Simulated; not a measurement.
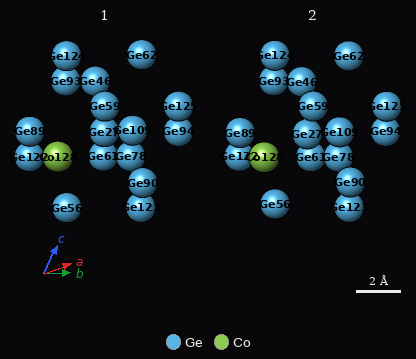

Two geometries of a defect cell of composition Ge$_{127}$Co (cell charge +1), drawn at one scale. One is the start of a relaxation, the other its converged end. Style: spheres-only. Shown: the atoms within 4.2 Å of the atom that moves most (axes of the cell of the calculation (origin shifted)), from a free direction.

All numbers below come from DFT, PBEsol, PAW, plane waves. (plane-wave cutoff 420 eV; k-point mesh 1 × 1 × 1; mesh shifted by (0.25, 0.25, 0.25); no spin polarisation; atoms relaxed in a fixed cell; force threshold 0.03 eV/Å; at most 80 steps)

> Which one is relaxed?

Structure 2 is the relaxed one. The atoms of the start lie slightly off their symmetric places, so part of the fall in energy undoes that. The energy falls by 1.492 eV per cell of the calculation in 4 geometry steps. The largest force component goes from 1.1 to 0.01 eV/Å. The largest move is that of Ge27, 0.26 Å along [−1 −2 −1]. By element the largest moves are Ge 0.26 Å, Co 0.08 Å. The cell stays as it was. Near-neighbour distances that change, for instance: Ge89–Co128 2.496 → 2.281 Å, Ge56–Co128 2.483 → 2.281 Å, Ge27–Co128 2.441 → 2.269 Å, Ge122–Co128 2.419 → 2.282 Å. Bond angles that change, for instance: Ge78–Ge27–Ge109 111.4° → 104.7°, Ge46–Ge27–Ge78 110.0° → 104.7°, Ge27–Ge109–Ge125 108.9° → 114.2°. Cost: 12 s on 1 × NVIDIA GB200 with 8 threads of Arm Neoverse-V2, peak memory 3 GiB.

Limits of the set-up: an element that often carries a moment was run without spin polarisation; the cell is charged, on a uniform background, and energies carry no finite-size correction.
